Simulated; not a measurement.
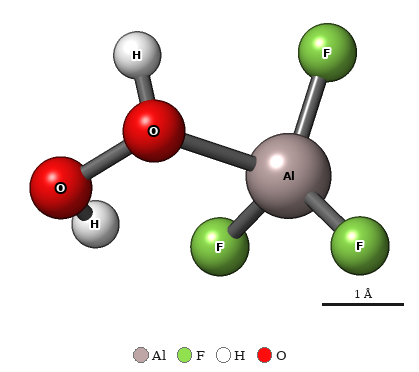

**Figure 1.** The input geometry (ball-and-stick view, seen at a tilt). Sticks mark near contacts.

**Nudged elastic band of AlH₂O₂F₃**

AlH₂O₂F₃, computed with RKS r2SCAN/def2-SVP.

It belongs to a series of runs on one base structure; here: band between the two ends.

Input
```yaml
crystal:
  periodic: [false, false, false]
  atoms:
    - { symbol: Al, position_ang: [-1.022, 0.015223, -0.229875] }
    - { symbol: F, position_ang: [-0.641322, -1.369011, 0.659715] }
    - { symbol: F, position_ang: [-1.556855, -0.215506, -1.776596] }
    - { symbol: F, position_ang: [-1.532733, 1.340132, 0.633405] }
    - { symbol: H, position_ang: [1.072597, -1.117791, 0.552752] }
    - { symbol: O, position_ang: [1.753081, -0.498219, 0.180028] }
    - { symbol: O, position_ang: [0.86487, 0.541676, -0.298934] }
    - { symbol: H, position_ang: [1.06246, 1.303395, 0.279506] }
basis:
  gaussian: { orbitals: def2-SVP }
hamiltonian:
  xc: r2scan
neb:
  order_check: false
  images: 5
  f_tol: 0.03
  max_iterations: 60
  final_atoms:
    - { symbol: Al, position_ang: [-0.52751607, 0.14857929, -0.07585938] }
    - { symbol: F, position_ang: [-0.65559525, -1.77478655, 0.5550334] }
    - { symbol: F, position_ang: [-1.03919714, -0.08545216, -1.63794068] }
    - { symbol: F, position_ang: [-1.56801645, 0.74790613, 1.06835487] }
    - { symbol: H, position_ang: [0.12777064, -1.96130036, 1.03606541] }
    - { symbol: O, position_ang: [1.21823586, 0.00967824, 0.24748073] }
    - { symbol: O, position_ang: [0.98434767, 1.44307166, -0.17208018] }
    - { symbol: H, position_ang: [1.46006875, 1.47220274, -1.02105317] }
  initial_path:
    images:
      - { positions_ang: [[-1.022, 0.015223, -0.229875], [-0.641322, -1.369011, 0.659715], [-1.556855, -0.215506, -1.776596], [-1.532733, 1.340132, 0.633405], [1.072597, -1.117791, 0.552752], [1.753081, -0.498219, 0.180028], [0.86487, 0.541676, -0.298934], [1.06246, 1.303395, 0.279506]] }
      - { positions_ang: [[-0.96356324, 0.05705188, -0.22912517], [-0.55923244, -1.41675019, 0.7741877], [-1.43641161, -0.26931628, -1.76152045], [-1.62140226, 1.30841563, 0.59413606], [0.91476185, -1.16074901, 0.49441538], [1.58822666, -0.47847297, 0.00188051], [0.84494619, 0.62836063, -0.12188784], [1.23277285, 1.3313593, 0.24791481]] }
      - { positions_ang: [[-0.90512648, 0.09888077, -0.22837534], [-0.47714287, -1.46448937, 0.8886604], [-1.31596822, -0.32312655, -1.7464449], [-1.71007153, 1.27669927, 0.55486713], [0.7569267, -1.20370703, 0.43607877], [1.42337232, -0.45872695, -0.17626698], [0.82502238, 0.71504526, 0.05515832], [1.4030857, 1.3593236, 0.21632361]] }
      - { positions_ang: [[-0.84668972, 0.14070965, -0.22762551], [-0.39505331, -1.51222856, 1.00313309], [-1.19552483, -0.37693683, -1.73136936], [-1.79874079, 1.2449829, 0.51559819], [0.59909154, -1.24666504, 0.37774215], [1.25851798, -0.43898092, -0.35441447], [0.80509857, 0.80172989, 0.23220448], [1.57339856, 1.3872879, 0.18473242]] }
      - { positions_ang: [[-0.7402985, 0.14333286, -0.1770368], [-0.48190062, -1.59974789, 0.85376653], [-1.1434156, -0.27977527, -1.70022646], [-1.72183268, 1.07929065, 0.69985042], [0.44198458, -1.48487682, 0.59718324], [1.24509061, -0.28942787, -0.15378274], [0.86484827, 1.01551048, 0.09744293], [1.53562195, 1.41559285, -0.21719611]] }
      - { positions_ang: [[-0.63390729, 0.14595608, -0.12644809], [-0.56874794, -1.68726722, 0.70439997], [-1.09130637, -0.18261372, -1.66908357], [-1.64492457, 0.91359839, 0.88410264], [0.28487761, -1.72308859, 0.81662432], [1.23166324, -0.13987481, 0.046849], [0.92459797, 1.22929107, -0.03731863], [1.49784535, 1.4438978, -0.61912464]] }
      - { positions_ang: [[-0.52751607, 0.14857929, -0.07585938], [-0.65559525, -1.77478655, 0.5550334], [-1.03919714, -0.08545216, -1.63794068], [-1.56801645, 0.74790613, 1.06835487], [0.12777064, -1.96130036, 1.03606541], [1.21823586, 0.00967824, 0.24748073], [0.98434767, 1.44307166, -0.17208018], [1.46006875, 1.47220274, -1.02105317]] }
```

Launch command:
```bash
dft run input.yaml --threads 2 --pin off --max-ram 3072MiB --backend cpu --events-out ev --progress --plain --runs-dir out
```

What the program printed
```
Engine: dft, aarch64-unknown-linux-gnu
Functional definition: r2SCAN
  parameter k0 = 0.174
  parameter k1 = 0.065
  parameter a1 = 4.9479
  exchange = r2scan_x(k0 = k0, k1 = k1, a1 = a1)
  correlation = r2scan_c
1039 factors; their error is unknown
mean field evaluation 1: about -18854.3529 eV, gradient 6.4e1 eV
mean field evaluation 2: about -18843.8282 eV, gradient 1.1e2 eV
mean field evaluation 4: about -18860.6730 eV, gradient 3.4e0 eV
mean field evaluation 8: about -18860.6455 eV, gradient 1.0e-1 eV
mean field evaluation 16: about -18860.6455 eV, gradient 1.7e-5 eV
mean field -18860.64548113 eV, -693.1159372269 hartree, gradient 1.7e-5 eV, S^2 0.000000; 0 other end points of the search recorded, 0 dependent functions left out
the calculation of the forces begins
reference -18860.64549337 eV, -693.1159376766 hartree; 29, 29 occupied and 69, 69 virtual orbitals, 1039 factors
1039 factors; their error is unknown
mean field evaluation 32: about -18859.5691 eV, gradient 2.3e-5 eV
mean field -18859.56911523 eV, -693.0763815098 hartree, gradient 2.3e-5 eV, S^2 0.000000; 0 other end points of the search recorded, 0 dependent functions left out
[... from here on the field's lines of each further geometry are left out, up to the last ...]
NEB iter   1: max|band force component| = 7.544e0 eV/Å  barrier→ = 2.4427 eV  barrier← = 1.3664 eV  Δτ_max = 0.1995 Å  (188 SCF iters)
NEB iter   2: max|band force component| = 2.401e0 eV/Å  barrier→ = 1.5125 eV  barrier← = 0.4362 eV  Δτ_max = 0.1988 Å  (159 SCF iters)
NEB iter   3: max|band force component| = 1.769e0 eV/Å  barrier→ = 1.3285 eV  barrier← = 0.2521 eV  Δτ_max = 0.1479 Å  (158 SCF iters)
NEB iter   4: max|band force component| = 7.866e-1 eV/Å  barrier→ = 1.2426 eV  barrier← = 0.1663 eV  Δτ_max = 0.1264 Å  (153 SCF iters)
NEB iter   5: max|band force component| = 5.619e-1 eV/Å  barrier→ = 1.1898 eV  barrier← = 0.1134 eV  Δτ_max = 0.2000 Å  (146 SCF iters)
NEB iter   6: max|band force component| = 5.457e-1 eV/Å  barrier→ = 1.1780 eV  barrier← = 0.1016 eV  Δτ_max = 0.0539 Å  (157 SCF iters)
NEB iter   7: max|band force component| = 4.314e-1 eV/Å  barrier→ = 1.1734 eV  barrier← = 0.0970 eV  CI = image 4  Δτ_max = 0.0773 Å  (149 SCF iters)
NEB iter   8: max|band force component| = 3.380e-1 eV/Å  barrier→ = 1.1733 eV  barrier← = 0.0969 eV  CI = image 4  Δτ_max = 0.0249 Å  (145 SCF iters)
NEB iter   9: max|band force component| = 1.535e-1 eV/Å  barrier→ = 1.1733 eV  barrier← = 0.0969 eV  CI = image 4  Δτ_max = 0.0136 Å  (148 SCF iters)
NEB iter  10: max|band force component| = 7.129e-2 eV/Å  barrier→ = 1.1730 eV  barrier← = 0.0967 eV  CI = image 4  Δτ_max = 0.0140 Å  (142 SCF iters)
NEB iter  11: max|band force component| = 3.593e-2 eV/Å  barrier→ = 1.1730 eV  barrier← = 0.0966 eV  CI = image 4  Δτ_max = 0.0037 Å  (134 SCF iters)
the calculation of the forces begins
reference -18859.51914259 eV, -693.0745450488 hartree; 29, 29 occupied and 69, 69 virtual orbitals, 1039 factors
1039 factors; their error is unknown
mean field evaluation 576: about -18859.5171 eV, gradient 5.0e-2 eV
mean field -18859.47247955 eV, -693.0728302139 hartree, gradient 1.3e-5 eV, S^2 0.000000; 1 other end points of the search recorded, 0 dependent functions left out
the calculation of the forces begins
reference -18859.47249212 eV, -693.0728306758 hartree; 29, 29 occupied and 69, 69 virtual orbitals, 1039 factors
NEB iter  12: max|band force component| = 1.268e-2 eV/Å  barrier→ = 1.1730 eV  barrier← = 0.0966 eV  CI = image 4  Δτ_max = 0.0000 Å  (257 SCF iters)
```

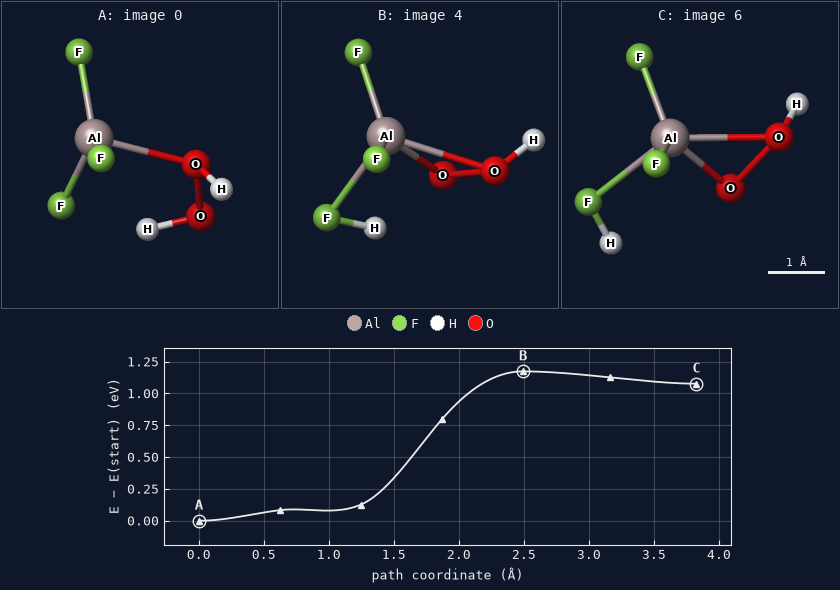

**Figure 2.** Images of the last band (counted from 0; ball-and-stick, seen at a tilt) above the energy along the path; the line is a cubic interpolation that uses the forces. The highest image is number 4, 1.173 eV above the start and 0.097 eV above the end (the climbing image); the end lies 1.076 eV above the start. The path is 3.83 Å long. The band converged in 12 iterations.

```
Total energy: -18859.47249212 eV, -693.0728306758 hartree
Atom 0 at    -0.684611     0.032063    -0.251265 Å, force    -0.000534     0.001255    -0.005276 eV/Å
Atom 1 at    -0.571247    -1.623532     0.808501 Å, force    -0.007500    -0.002960     0.001700 eV/Å
Atom 2 at    -1.190300    -0.171505    -1.815040 Å, force    -0.001238    -0.000858     0.001213 eV/Å
Atom 3 at    -1.705226     0.848916     0.767746 Å, force     0.001086    -0.000169     0.000187 eV/Å
Atom 4 at     0.393202    -1.361890     0.803650 Å, force     0.006168    -0.002838     0.001941 eV/Å
Atom 5 at     1.118501    -0.336350    -0.139322 Å, force     0.000125     0.003744    -0.000948 eV/Å
Atom 6 at     1.024789     1.106817     0.245031 Å, force     0.003960     0.003457    -0.002437 eV/Å
Atom 7 at     1.614989     1.505380    -0.419301 Å, force    -0.002067    -0.001631     0.003619 eV/Å
Dipole moment:     0.691123     0.056203     0.050250 e Å
this run last wrote the band of iteration 12 to [file]
```

The last band as extended XYZ (Å, eV, eV/Å)
```
8
Properties=species:S:1:pos:R:3:forces:R:3 image=0 energy=-18860.64548
Al   -1.0220    0.0152   -0.2299    0.0012   0.0159  -0.0013
F    -0.6413   -1.3690    0.6597    0.0032  -0.0151   0.0032
F    -1.5569   -0.2155   -1.7766    0.0013  -0.0048   0.0031
F    -1.5327    1.3401    0.6334   -0.0018  -0.0016  -0.0053
H     1.0726   -1.1178    0.5528   -0.0031  -0.0040   0.0036
O     1.7531   -0.4982    0.1800   -0.0031  -0.0012  -0.0038
O     0.8649    0.5417   -0.2989   -0.0033   0.0246   0.0080
H     1.0625    1.3034    0.2795    0.0057  -0.0138  -0.0075
8
Properties=species:S:1:pos:R:3:forces:R:3 image=1 energy=-18860.56277
Al   -1.0550    0.0430   -0.1662   -0.0177  -0.0011  -0.0248
F    -0.6670   -1.3870    0.6507    0.0038   0.0041  -0.0146
F    -1.3872   -0.1069   -1.7811   -0.0679  -0.0080  -0.0047
F    -1.8129    1.2342    0.7006    0.0202   0.0223  -0.0037
H     1.0379   -1.1576    0.5636    0.0305  -0.0024   0.0106
O     1.7179   -0.5340    0.1937    0.0359   0.0096   0.0401
O     0.8105    0.5542   -0.1050   -0.0034  -0.0330  -0.0733
H     1.3559    1.3540   -0.0562   -0.0014   0.0085   0.0705
8
Properties=species:S:1:pos:R:3:forces:R:3 image=2 energy=-18860.51924
Al   -0.9866    0.0465   -0.1253   -0.1512   0.0739   0.0593
F    -0.6969   -1.4021    0.7117   -0.0090   0.1034  -0.0501
F    -1.0934   -0.0639   -1.7745    0.0187   0.0503   0.0371
F    -1.8959    1.1418    0.7112   -0.1268   0.1617  -0.0262
H     0.9112   -1.1516    0.5264    0.2377  -0.0494  -0.0897
O     1.5615   -0.5667    0.0376    0.3298  -0.0587   0.1260
O     0.8388    0.6936    0.2348   -0.1228  -0.2110  -0.0586
H     1.3613    1.3023   -0.3220   -0.1763  -0.0702   0.0023
8
Properties=species:S:1:pos:R:3:forces:R:3 image=3 energy=-18859.84920
Al   -0.8328   -0.0345   -0.1937   -0.3472  -0.1854   0.1765
F    -0.6905   -1.5088    0.7493   -0.1779   0.2652  -0.0570
F    -1.0855   -0.1169   -1.8283    0.1261   0.0524   0.0441
F    -1.7840    0.9699    0.7126   -0.1595   0.2499  -0.0501
H     0.6718   -1.1010    0.6243    0.7177   0.6182  -0.3918
O     1.2343   -0.5027   -0.0757    0.2572  -0.3368   0.0763
O     0.9470    0.9067    0.3153   -0.1811  -0.4291   0.0728
H     1.5398    1.3870   -0.3037   -0.2353  -0.2344   0.1292
8
Properties=species:S:1:pos:R:3:forces:R:3 image=4 energy=-18859.47248
Al   -0.6846    0.0321   -0.2513   -0.0005   0.0013  -0.0053
F    -0.5712   -1.6235    0.8085   -0.0075  -0.0030   0.0017
F    -1.1903   -0.1715   -1.8150   -0.0012  -0.0009   0.0012
F    -1.7052    0.8489    0.7677    0.0011  -0.0002   0.0002
H     0.3932   -1.3619    0.8036    0.0062  -0.0028   0.0019
O     1.1185   -0.3363   -0.1393    0.0001   0.0037  -0.0009
O     1.0248    1.1068    0.2450    0.0040   0.0035  -0.0024
H     1.6150    1.5054   -0.4193   -0.0021  -0.0016   0.0036
8
Properties=species:S:1:pos:R:3:forces:R:3 image=5 energy=-18859.51913
Al   -0.6079    0.0842   -0.1922    0.0141   0.0103   0.0043
F    -0.6235   -1.7523    0.6704   -0.0105  -0.0210  -0.0244
F    -1.1466   -0.1036   -1.7478    0.0167   0.0126   0.0036
F    -1.6188    0.7601    0.9342    0.0092  -0.0136   0.0166
H     0.2616   -1.6310    0.9938   -0.0299  -0.0434   0.0303
O     1.1483   -0.1920    0.0417    0.0065   0.0215   0.0350
O     1.0098    1.3028    0.0281   -0.0038   0.0300  -0.0270
H     1.5773    1.5317   -0.7282   -0.0024   0.0037  -0.0384
8
Properties=species:S:1:pos:R:3:forces:R:3 image=6 energy=-18859.56911
Al   -0.5275    0.1486   -0.0759    0.0033   0.0110   0.0184
F    -0.6556   -1.7748    0.5550    0.0041  -0.0017  -0.0010
F    -1.0392   -0.0855   -1.6379   -0.0023  -0.0005  -0.0012
F    -1.5680    0.7479    1.0684    0.0016  -0.0080  -0.0110
H     0.1278   -1.9613    1.0361   -0.0057   0.0038  -0.0036
O     1.2182    0.0097    0.2475   -0.0035   0.0191  -0.0015
O     0.9843    1.4431   -0.1721    0.0023  -0.0238   0.0142
H     1.4601    1.4722   -1.0211    0.0001   0.0003  -0.0142
```

Results in brief

| quantity | value |
| --- | --- |
| outcome | converged |
| highest image above the start | 1.173 eV |
| highest image above the end | 0.097 eV |
| hardware | 2 threads of Arm Neoverse V1, 24 GiB of memory available, shared host |
| wall time | 3.7 min (CPU time 7.3 min) |
| peak memory | 0.16 GiB |

Whether the highest image is a saddle point, and of what order, was not checked.
